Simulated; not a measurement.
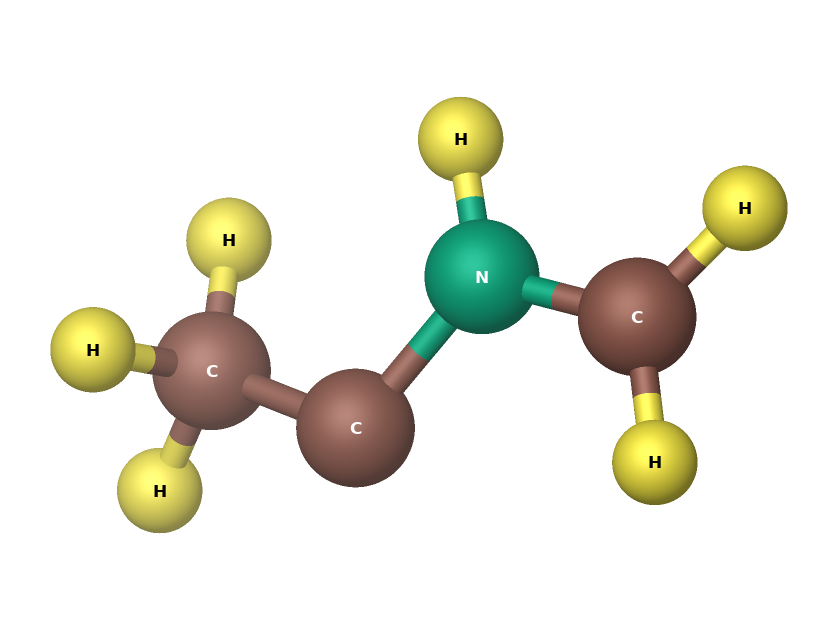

Rendered structure (ball-and-stick style). Every bond is drawn as one stick, whatever its order.

State: charge +1, singlet. The geometry was computed by an optimisation with PBE0-D4/def2-TZVP. No frequency run is at hand to confirm it as a minimum.

Question: Give the formula.

Answer: C₃H₆N⁺, 10 atoms: 3 carbon, 6 hydrogen and 1 nitrogen.

Question: What is the point group of this geometry?

Answer: C1.

Question: How many sets of symmetry-equivalent atoms are there?

Answer: 10: 1 C, 1 C, 1 N, 1 C, 1 H, 1 H, 1 H, 1 H, 1 H, 1 H.

Question: Count the bonded pairs by element.

Answer: 5 C–H, 2 C–N, 1 N–H, 1 C–C. Sticks follow a distance rule.

The PBE0-D4/def2-TZVP run behind this (10 atoms in its input) took 1.7 min on 2 threads of Arm Neoverse V1. The host was shared, so the time is rough. The program was a development build.
